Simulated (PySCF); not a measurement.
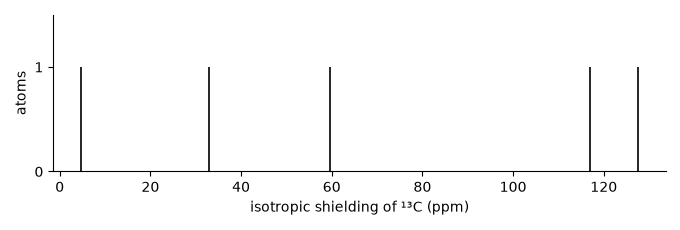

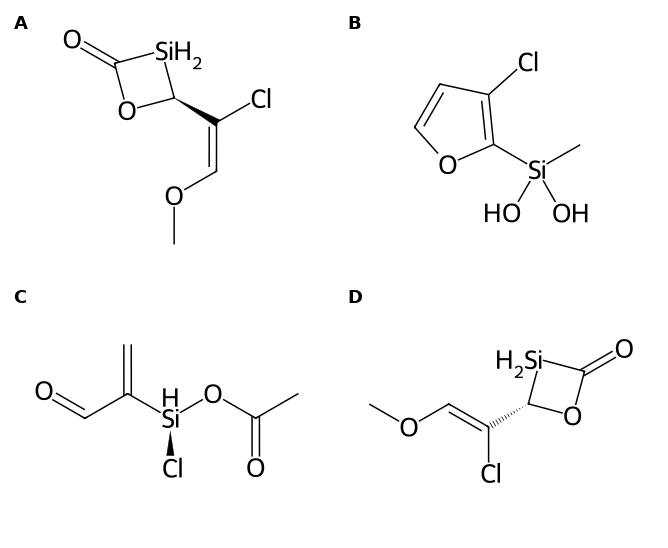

The sticks are computed shieldings of one of the molecules, for one fixed geometry (GFN2-xTB) with near-equal lines merged to their mean. Low shielding means a high chemical shift. Method: GIAO PBE0/pcSseg-1 NMR shielding, non-relativistic, gas phase (PySCF 2.14.0).

> Which molecule gives this pattern?

A, `CO/C=C(/Cl)[C@H]1OC(=O)[SiH2]1`. Its 5 C atoms give lines at 4.7, 32.8, 59.6, 117.1, 127.5 ppm.

The geometry is semi-empirical. Around Si such bond lengths and angles can be off by a tenth of an ångström or more and by several degrees, and values that hang on the shape move with them.

Timing: 4 timed runs behind this (PBE0/pcSseg-1 NMR shielding; inputs of 17 atoms) took 80 to 84 s of wall time each, on one thread of Arm Neoverse N1. The hosts were shared, so the times are rough.
